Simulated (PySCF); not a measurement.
# C5H12Si2: NMR shielding calculation

System: C5H12Si2.
Method: GIAO PBE0/pcSseg-1 NMR shielding, non-relativistic, gas phase (PySCF 2.14.0).

The geometry comes from this level: GFN2-xTB, NEB image 0 of 0 to 8. It belongs to a series of runs on one base structure; here: NEB image 0 of 0 to 8. Figures and captions count atoms from 1; the log counts them from 0 in places.

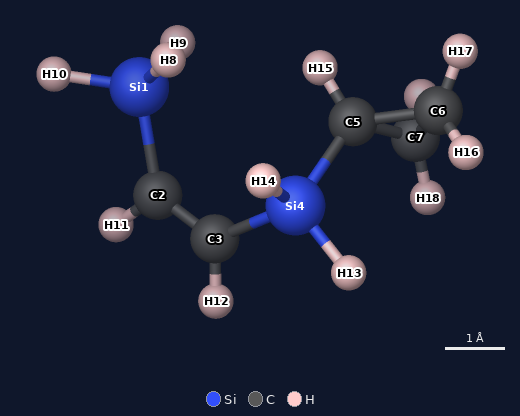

**Figure 1.** The structure (ball-and-stick view, seen at a tilt; atoms are numbered from 1 in the order of the input).

Input file:
```
{"job": {"kind": "nmr", "xc": "PBE0", "basis": "pcSseg-1", "pop": false}, "charge": 0, "multiplicity": 1}
Si     2.570600     0.880000     0.440400
C      2.129400    -0.925700     0.726000
C      1.116600    -1.612800     0.200500
Si    -0.201500    -0.990400    -0.995900
C     -1.083900     0.519700    -0.293600
C     -2.515800     0.798700    -0.654100
C     -2.172800     0.360200     0.730200
H      2.126000     1.333400    -0.878500
H      1.962300     1.707800     1.488900
H      4.029800     1.002600     0.533000
H      2.795500    -1.451400     1.407400
H      1.022900    -2.660200     0.477200
H     -1.180400    -2.074400    -1.176400
H      0.387000    -0.649000    -2.299600
H     -0.465400     1.400600    -0.165600
H     -3.026500     0.099900    -1.299900
H     -2.816300     1.824700    -0.809600
H     -2.452000    -0.638400     1.032300
H     -2.235300     1.084100     1.529900
```

The first line tells a small driver script what to run in PySCF; the rest is the geometry in Å.

Command:
```bash
OMP_NUM_THREADS=1 python <driver script> task.json out
```

Output:
```
coarse grid: 16120 points
cycle   1  E = -776.0517094490  dE =  5.724e-01  |g| = 4.113e-01  |ddm| = 3.858e+00
cycle   2  E = -776.0376567075  dE =  1.405e-02  |g| = 4.755e-01  |ddm| = 8.023e-01
cycle   3  E = -776.0977169842  dE = -6.006e-02  |g| = 3.305e-02  |ddm| = 4.848e-01
cycle   4  E = -776.0979458056  dE = -2.288e-04  |g| = 1.416e-02  |ddm| = 4.556e-02
cycle   5  E = -776.0979867361  dE = -4.093e-05  |g| = 5.620e-03  |ddm| = 1.742e-02
cycle   6  E = -776.0979946287  dE = -7.893e-06  |g| = 7.043e-04  |ddm| = 5.482e-03
final grid: 144360 points
cycle   7  E = -776.1390278567  dE = -3.155e-05  |g| = 8.009e-03  |ddm| = 2.966e-02
cycle   8  E = -776.1390189286  dE =  8.928e-06  |g| = 9.933e-03  |ddm| = 1.627e-02
cycle   9  E = -776.1390448261  dE = -2.590e-05  |g| = 7.182e-04  |ddm| = 9.113e-03
cycle  10  E = -776.1390449148  dE = -8.868e-08  |g| = 3.865e-04  |ddm| = 8.555e-04
cycle  11  E = -776.1390449533  dE = -3.854e-08  |g| = 6.180e-05  |ddm| = 3.453e-04
cycle  12  E = -776.1390449541  dE = -7.515e-10  |g| = 2.581e-05  |ddm| = 7.289e-05
```

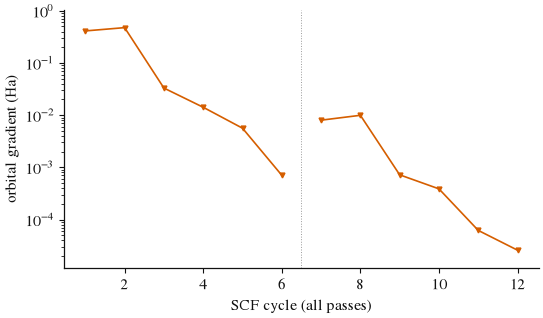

**Figure 2.** Convergence of the self-consistent field: orbital gradient against the SCF cycle. The dotted line marks the change from a coarse to the final integration grid. The first 6 cycles use a coarse grid, the final grid takes over at cycle 7, and the field converges after 12 cycles in all.

```
converged SCF energy = -776.1390449541

GIAO shielding tensors (ppm)
atom      isotropic    diamagn.    paramagn.     s11        s22        s33       span
  0 Si     432.962     880.957    -447.995    408.151    427.310    463.425     55.274
  1 C       34.588     258.784    -224.196    -85.546     14.077    175.234    260.780
  2 C       29.339     261.112    -231.773    -90.877      5.808    173.086    263.963
  3 Si     391.521     882.239    -490.717    342.613    394.070    437.881     95.267
  4 C      190.873     252.017     -61.145    162.916    185.306    224.396     61.480
  5 C      182.893     255.438     -72.545    155.441    177.529    215.708     60.266
  6 C      183.089     251.657     -68.568    153.924    178.112    217.231     63.307
  7 H       27.375      30.692      -3.317     23.820     28.071     30.234      6.415
  8 H       27.499      30.541      -3.041     24.198     26.714     31.587      7.389
  9 H       27.559      29.015      -1.456     24.374     25.339     32.963      8.590
 10 H       24.336      29.421      -5.085     22.651     23.642     26.715      4.064
 11 H       24.165      30.930      -6.764     22.074     23.708     26.714      4.641
 12 H       28.067      31.013      -2.945     24.246     26.667     33.289      9.043
 13 H       26.833      30.092      -3.259     23.766     25.069     31.664      7.898
 14 H       31.819      34.638      -2.819     24.113     29.144     42.198     18.085
 15 H       31.460      31.621      -0.160     25.142     28.530     40.709     15.567
 16 H       30.995      30.987       0.008     24.912     26.762     41.310     16.399
 17 H       31.494      31.935      -0.441     25.626     28.328     40.528     14.902
 18 H       31.038      31.392      -0.354     25.352     26.631     41.131     15.779
```

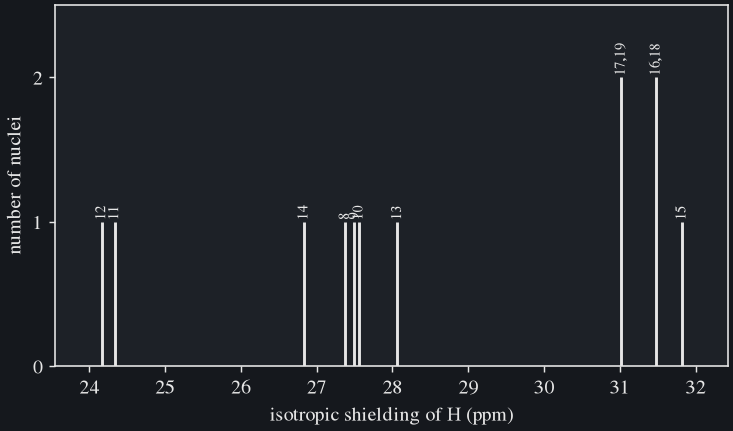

**Figure 3.** Isotropic shieldings of the hydrogen nuclei in this fixed geometry, labelled by atom number; shielding grows to the right, so chemical shift grows to the left. The least shielded is H12 (24.2 ppm), the most shielded H15 (31.8 ppm).

Results in brief:

```json
{"quantity": "outcome", "value": "converged"}
{"quantity": "total energy", "value": "−776.139045 hartree"}
{"quantity": "HOMO", "value": "−7.75 eV"}
{"quantity": "LUMO", "value": "−0.91 eV"}
{"quantity": "dipole moment", "value": "0.58 D"}
{"quantity": "isotropic shielding, Si", "value": "391.5 to 433.0 ppm"}
{"quantity": "isotropic shielding, C", "value": "29.3 to 190.9 ppm"}
{"quantity": "isotropic shielding, H", "value": "24.2 to 31.8 ppm"}
{"quantity": "hardware", "value": "1 CPU thread, shared host"}
{"quantity": "wall time", "value": "55 s"}
{"quantity": "peak memory", "value": "0.86 GiB"}
```

Hardware used: one thread of AMD EPYC. The machine was shared with other jobs.
